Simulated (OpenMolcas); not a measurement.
**AlHCl2O (SMILES [OH][Al]([Cl])[Cl]): levels of theory compared**

Aim: a comparison of 6 runs (B3LYP/6-31G*, BLYP/def2-SVP, PBE0/def2-SVP, SVWN5/6-311G**, B2PLYP/6-311+G**, CCSD/pcseg-1) of AlHCl2O. 

The results are computed with OpenMolcas 26.06.

2 further runs of the same task are left out: 2 set aside as unsound or not needed.

## 1. The system as given

AlHCl2O: 5 atoms, total charge 0, spin state singlet. SMILES: `[OH][Al]([Cl])[Cl]`. The shape comes from GFN2-xTB, which is rough for such elements, and wasn't checked as a minimum.

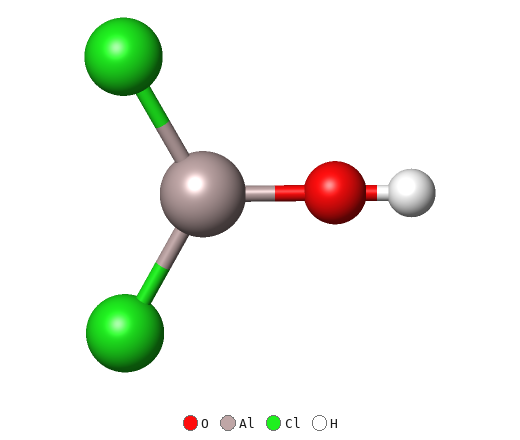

Viewed from a chosen angle; oxygen red, aluminium light grey, chlorine green, hydrogen white.

## 2. Energy and forces at B3LYP/6-31G(d) (spherical functions) (run 1)

Input file mol.xyz:

```xyz
5

O      0.091690     1.180530     0.032530
Al    -0.032210    -0.453930    -0.010480
Cl     1.057380    -1.546720     1.307320
Cl    -1.272670    -1.302620    -1.375070
H      0.155810     2.122740     0.045690
```

Input file calc.input:

```
* AlCl2HO Kohn-Sham DFT

&gateway
  baslib
  $CurrDir
  coord
  mol.xyz
  basis
  6-31Gs
  group
  NoSym

&seward
  gridinput
  Grid=UltraFine
  End of Grid

&scf
  ksdft
  B3LYP
  thresholds
  1e-10 1e-07 1e-07 1e-05
  prorbitals
  1 1

&alaska
```

The basis set 6-31G* is read from a file made from the Basis Set Exchange's data (not shown).

Launch:

```
$ export MOLCAS_MEM=1860
$ pymolcas calc.input > calc.log
```

Log:

```text
--- Start Module: gateway ---
[...]
--- Stop Module: gateway /rc=_RC_ALL_IS_WELL_ ---
[...]
      Basis functions           70
[...]
--- Start Module: scf ---
[...]
       Convergence after  15 Iterations
[...]
::    Total KS-DFT energy                           -1238.8223318571
[...]
      Total spin, S                                     0.0000000000
[...]
      Total electronic charge=   56.000000
      Total            charge=   -0.000000
[...]
      Dipole Moment (debye):
      Origin of the operator (angstrom)=   -0.0595   -0.7976   -0.0183
                   X=  1.6518E-01               Y=  2.2401E+00               Z=  3.3999E-02           Total=  2.2464E+00
      Quadrupole Moment (debye*angstrom):
[...]
--- Stop Module: scf /rc=_RC_ALL_IS_WELL_ ---
[...]
--- Start Module: alaska ---
[...]
 *              Molecular gradients               *
 **************************************************
  Irreducible representation: a
 ------------------------------------------------------------------------------------------
                              X                       Y                       Z
 ------------------------------------------------------------------------------------------
  O1               -6.22159948630463E-04   -4.33122735773850E-03   -4.42175845973336E-04
  AL2              -1.09011955993887E-03   -1.82122652875623E-02   -2.19607131140845E-04
  CL3              -1.27792663263442E-02    1.61383773233954E-02   -1.56023349349255E-02
  CL4               1.48419194742750E-02    1.31627188897294E-02    1.62012336179060E-02
  H5               -3.50373639345092E-04   -6.75760356784050E-03    6.28842942458074E-05
 ------------------------------------------------------------------------------------------
--- Stop Module: alaska /rc=_RC_ALL_IS_WELL_ ---
[...]
```

Wall time 17 s (1 thread of Arm Neoverse V1, shared host); peak memory 0.41 GiB.

## 3. Energy and gradient at BLYP/def2-SVP (run 2)

mol.xyz is that of step 2.

Input file mol.input:

```
&GATEWAY
  BASLIB = $CurrDir
  COORD = mol.xyz
  BASIS = def2-SVP
  GROUP = NoSym

&SEWARD
  GRIDINPUT
  Grid=UltraFine
  End of Grid

&SCF
  KSDFT = BLYP
  THRESHOLDS = 1e-10 1e-07 1e-07 1e-05
  PRORBITALS = 1 2

&ALASKA
```

The basis set def2-SVP is read from a file made from the Basis Set Exchange's data (not shown).

Launch:

```
$ export MOLCAS_MEM=1860
$ pymolcas mol.input > mol.log
```

Log:

```text
--- Start Module: gateway ---
[...]
--- Stop Module: gateway /rc=_RC_ALL_IS_WELL_ ---
[...]
      Basis functions           73
[...]
--- Start Module: scf ---
[...]
       Convergence after  14 Iterations
[...]
::    Total KS-DFT energy                           -1238.3933396137
[...]
      Total spin, S                                     0.0000000000
[...]
      Total electronic charge=   56.000000
      Total            charge=   -0.000000
[...]
      Dipole Moment (debye):
      Origin of the operator (angstrom)=   -0.0595   -0.7976   -0.0183
                   X=  1.4358E-01               Y=  1.9589E+00               Z=  2.8318E-02           Total=  1.9643E+00
      Quadrupole Moment (debye*angstrom):
[...]
--- Stop Module: scf /rc=_RC_ALL_IS_WELL_ ---
[...]
--- Start Module: alaska ---
[...]
 *              Molecular gradients               *
 **************************************************
  Irreducible representation: a
 ------------------------------------------------------------------------------------------
                              X                       Y                       Z
 ------------------------------------------------------------------------------------------
  O1               -6.24874158326350E-04   -4.71256942411635E-03   -4.11345678765829E-04
  AL2              -8.30582437324506E-04   -1.44008076479856E-02   -1.50383034687843E-04
  CL3              -1.54555483680809E-02    1.83737810890090E-02   -1.88096259197010E-02
  CL4               1.78102586257225E-02    1.47983801811726E-02    1.94926534645852E-02
  H5               -8.99253662134503E-04   -1.40587841980961E-02   -1.21298831387437E-04
 ------------------------------------------------------------------------------------------
--- Stop Module: alaska /rc=_RC_ALL_IS_WELL_ ---
[...]
```

It took 14 s on 1 thread of Arm Neoverse V1, shared host; peak memory 0.42 GiB.

Runs 3 to 5 aren't shown in full; the table further down has their settings and results.

## 4. A single-point energy at CCSD/pcseg-1 (run 6)

Input file struct.xyz:

```xyz
5

O      0.091690     1.180530     0.032530
Al    -0.032210    -0.453930    -0.010480
Cl     1.057380    -1.546720     1.307320
Cl    -1.272670    -1.302620    -1.375070
H      0.155810     2.122740     0.045690
```

Input file test.input:

```
>>> EXPORT MOLCAS_PRINT=2
&GATEWAY
BasLib=$CurrDir
Coord=struct.xyz
Basis=pcseg-1
Group=NoSym
&SEWARD
&SCF
RS-RFO
PrOrbitals=1 2
&RASSCF
FileOrb=$Project.ScfOrb
Spin=1
Nactel=0 0 0
Inactive=28
Ras2=0
OutOrbitals=Canonical
OrbListing=NoCore
&MOTRA
JobIph
Frozen=16
&CCSDT
CCSD
Iterations=50
Extrapolation=5 4
```

The basis set pcseg-1 is read from a file made from the Basis Set Exchange's data (not shown).

Launch:

```
$ export MOLCAS_MEM=1860
$ pymolcas test.input > test.log
```

Log:

```text
--- Start Module: gateway ---
[...]
--- Stop Module: gateway /rc=_RC_ALL_IS_WELL_ ---
[...]
      Basis functions           73
[...]
       Convergence after  10 Iterations
[...]
::    Total SCF energy                              -1236.4600168036
[...]
      Total spin, S                                     0.0000000000
[...]
      Number of active orbitals                  0
[...]
      Spin quantum number                      0.0
[...]
      Active orbitals                            0
[...]
      Number of CSFs                             1
[...]
      Number of root(s) required                 1
[...]
      Convergence after  4 iterations
[...]
      Natural orbitals and occupation numbers for root  1
      ************************************************************************************************************************
      *                                                    Final results                                                     *
      ************************************************************************************************************************
[...]
::    RASSCF root number  1 Total energy:  -1236.46001680
[...]
      Total electronic charge=   56.000000
      Total            charge=   -0.000000
[...]
      Dipole Moment (debye):
      Origin of the operator (angstrom)=   -0.0595   -0.7976   -0.0183
                   X=  1.5643E-01               Y=  2.1198E+00               Z=  2.7396E-02           Total=  2.1257E+00
      Quadrupole Moment (debye*angstrom):
[...]
--- Start Module: motra ---
[...]
      *** WARNING: Default frozen orbitals is overwritten by user input.
      *** Default values:  13
[...]
--- Stop Module: motra /rc=_RC_ALL_IS_WELL_ ---
--- Start Module: ccsdt ---
[...]
      Convergence after                    12  Iterations
      Total energy (diff) :   -1236.98641751       0.00000001
[...]
--- Stop Module: ccsdt /rc=_RC_ALL_IS_WELL_ ---
[...]
```

Run time: 12 s. Hardware: 1 thread of Arm Neoverse V1, shared host; peak memory 0.42 GiB.

## 5. The series

| run | level | task | frozen core orbitals | energy (Eh) | dipole moment (D) of the reference | HOMO energy (eV) | LUMO energy (eV) | wall time |
| --- | --- | --- | --- | --- | --- | --- | --- | --- |
| 1 | B3LYP/6-31G* (spherical functions) | gradient | – | -1238.822332 | 2.25 | -8.58 | -0.90 | 17 s |
| 2 | BLYP/def2-SVP | gradient | – | -1238.393340 | 1.96 | -6.96 | -1.11 | 14 s |
| 3 | PBE0/def2-SVP | gradient | – | -1237.926020 | 2.04 | -8.81 | -0.39 | 14 s |
| 4 | SVWN5/6-311G** | gradient | – | -1234.355795 | 2.31 | -7.66 | -1.88 | 20 s |
| 5 | B2PLYP/6-311+G** | energy | 16 | -1238.431675 | 1.99 | -10.41 | -0.30 | 32 s |
| 6 | CCSD/pcseg-1 | energy | 16 | -1236.986418 | 2.13 | -12.64 | 2.19 | 12 s |

## 6. Outcome

```
                                           quantity           value
                                run 6: total energy  -1236.98642 Eh
          run 6: dipole moment (mean-field density)          2.13 D
         run 6: HOMO energy (Hartree–Fock orbitals)       -12.64 eV
         run 6: LUMO energy (Hartree–Fock orbitals)         2.19 eV
       run 6: HOMO–LUMO gap (Hartree–Fock orbitals)        14.83 eV
run 6: correlation energy (16 core orbitals frozen)      -526.4 mEh
```

Over runs 1, 2, 3, 4, 5 the dipole moment (its size) runs from 1.96 D (BLYP/def2-SVP) to 2.31 D (SVWN5/6-311G**). The two ends differ in method and basis. Over runs 1, 2, 3, 4, 5 the HOMO–LUMO gap runs from 5.78 eV (SVWN5/6-311G**) to 10.11 eV (B2PLYP/6-311+G**). A double hybrid's value is that of its SCF part. For B2PLYP the log adds the whole second-order term; the table takes 0.27 of it, as the functional is defined. Totals of different functionals can't be ranked against each other. All runs together took 1.8 min, the longest 32 s.
